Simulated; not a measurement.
# In₂Se₂ bilayer from above and from the side

In₂Se₂ bilayer; a = 4.029 Å in the plane. Cell and atoms were relaxed with PBE with D3(BJ) dispersion.

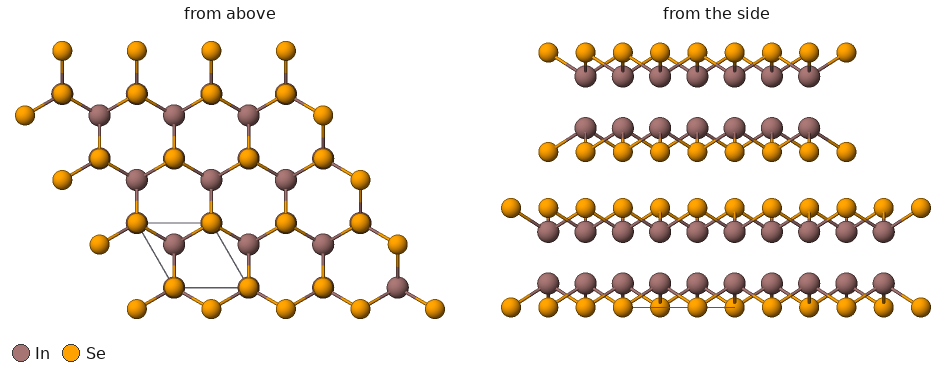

Four layers lie on one another. The gap between them, from the highest nuclei of one to the lowest of the next, measures 2.79 or 3.03 Å, and no bonds cross it. Atoms on its two sides lie straight above one another. Each In has three Se neighbours, 2.66 Å away.

Cost of the run (cell relaxation, PBE-D3(BJ), InSe, 8 atoms, k-mesh 12×12×1, cutoff 420 eV): 97 s of wall time on 4 threads of Intel Xeon Platinum 8488C (Sapphire Rapids), shared host.
